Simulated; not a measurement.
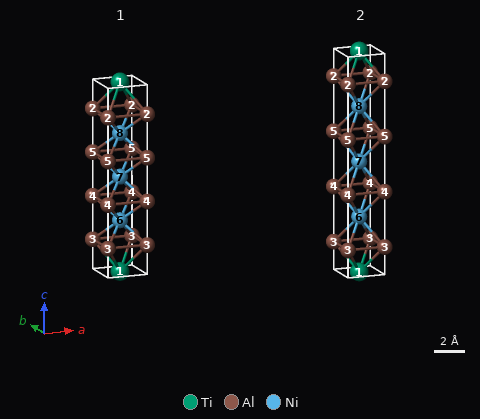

Two geometries of solid TiAl₄Ni₃ (a generated structure, set up in P4/mmm) (coarse preliminary run), drawn at one scale. One is the start of a relaxation, the other its converged end. Style: ball-and-stick. Shown: the cell of the calculation, slightly off an axis.

Theory: DFT PBE, scalar-relativistic, plane waves, PAW. Set-up: plane-wave cutoff 420 eV; k-point mesh 6 × 6 × 1; occupations gaussian; smearing width 0.1 eV; collinear spin; cell and atoms relaxed; force threshold 0.04 eV/Å; at most 70 steps.

Q: Which geometry has the lower energy?

A: Structure 1 is the relaxed one. Over 5 accepted moves (6 points after the start) the energy falls by 219 meV per atom. The largest force component goes from 2.1 to 0.029 eV/Å. The pressure goes from 0.90 to −0.09 GPa. At 1 point the geometry stayed and the basis and grid were re-selected for the new cell (energy shift of 1.0 meV per atom at most each time). The largest moves relative to the cell, 0.39 Å, are those of Al2 and Al3. Al2 goes along −c. By element the largest moves are Al 0.39 Å, Ni 0.27 Å. Ti stays in place. The drawn cell changes as follows: a = b 2.643 → 2.831 Å (+7.1 %), c 15.297 → 13.126 Å (−14.2 %); the volume changes by −1.6 %. Among the contacts that change: Ni6–Ni6 2.643 → 2.831 Å, Ti1–Ti1 2.643 → 2.831 Å, Al2–Al2 2.643 → 2.831 Å, Ti1–Al2 2.674 → 2.853 Å. The space group stays P4/mmm (No. 123). The program noted that the starting moments weren't kept. Cost: 2.4 min on 1 thread of Intel(R) Xeon(R) Processor @ 2.70GHz (shared host), peak memory 0.49 GiB.

Limits of the set-up: the k-point mesh may be coarse for a cell with partly filled bands.
